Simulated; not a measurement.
# The band structure of WTeSe

Two layers of WTeSe, a = 3.391 Å in the plane. The plot shows bands computed with PBE (a plane-wave cutoff of 420 eV and 6 × 6 × 1 k-points). Dots are the computed points. Zero is the top of the valence band.

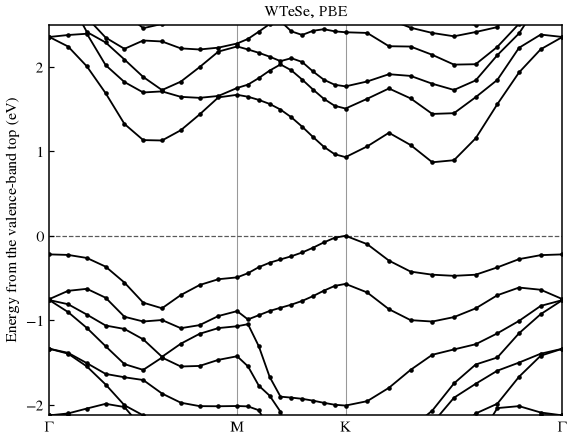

**Where on the path is the highest filled state?** At K.

**Where does the lowest empty state lie?** Between K and Γ (about 40 % of the way from K).

**Is the gap on this path direct, and how large is it?** Indirect, 0.87 eV; the smallest vertical gap is 0.93 eV.

Spin–orbit coupling is left out.

The run (SCF and bands, PBE, TeWSe, 6 atoms, k-mesh 6×6×1, cutoff 420 eV) took 20 s on 4 threads of Arm Neoverse V1, shared host.
